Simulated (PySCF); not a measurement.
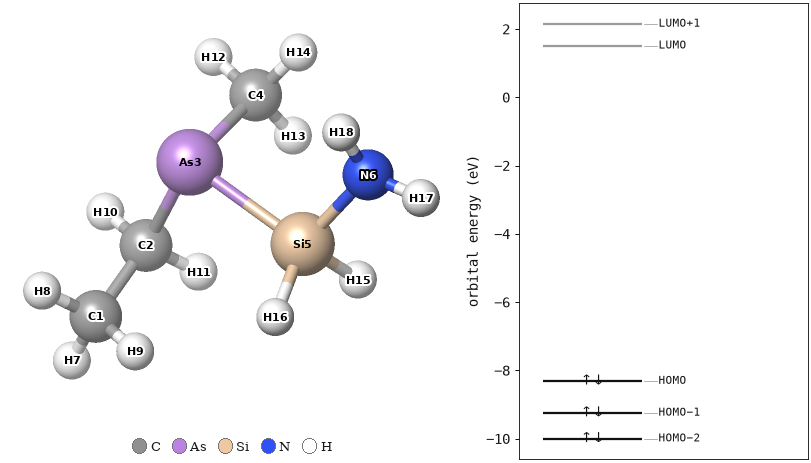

C₃H₁₂AsNSi, SMILES CC[As](C)[SiH2]N. Kohn-Sham orbital energies near the frontier, ωB97X-D/def2-SVPD with PySCF, at a GFN2-xTB geometry (no frequency check), isolated molecule; empty levels in grey, levels within 0.03 eV side by side.

**Where do the frontier orbitals lie?**

HOMO at −8.31 eV, LUMO at 1.51 eV, 9.82 eV apart.

**List the levels with the atoms that carry most of them (a dash for levels above zero or within 0.03 eV of another, where shares mean little).**

```
orbital  energy (eV)                Löwdin shares
 LUMO+1         2.15                            –
   LUMO         1.51                            –
   HOMO        −8.31   As3 58 %, Si5 12 %, C2 9 %
 HOMO−1        −9.24  N6 52 %, Si5 15 %, H16 11 %
 HOMO−2       −10.00  As3 28 %, C2 20 %, Si5 15 %
```

Caveats: the tight-binding geometry is rougher than a DFT one and adds to the error; one conformer of a flexible molecule; empty levels above zero depend strongly on the basis.

Time and hardware: the TDDFT wB97X-D/def2-SVPD run behind this (18 atoms in its input) took 1.8 min of wall time on one thread of Arm Neoverse N1, with a peak memory of 1.1 GiB. The host was shared with other jobs, which can slow a run.
